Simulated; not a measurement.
# Layer-resolved density of states of two layers of 1T-MnSeTe

The density of states of two layers of 1T-MnSeTe, projected onto the atoms of each layer (LDA, 18 × 18 k-points in the plane). Symbols along the top name the layers, the dashed line is the Fermi level. The brightest or darkest 1 % of values share one colour.

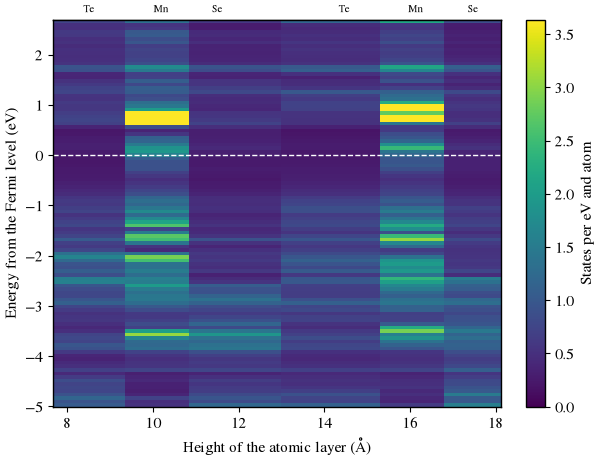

Within 1 eV of the Fermi level the Mn layer at 10.2 Å has the most states, 1.51 per eV and atom, and the Se layer at 11.5 Å the fewest, 0.37. Only some of the empty bands were computed, so the map stops below the last of them and may lack states near its top. Spin–orbit coupling is left out. The sheet is a model: the run doesn't tell whether it can be made.

Measured cost: 4.1 min on 4 threads of Arm Neoverse N1, shared host (SCF and DOS, LDA, spin-polarised, MnTeSe, 6 atoms, k-mesh 18×18×1, cutoff 420 eV).
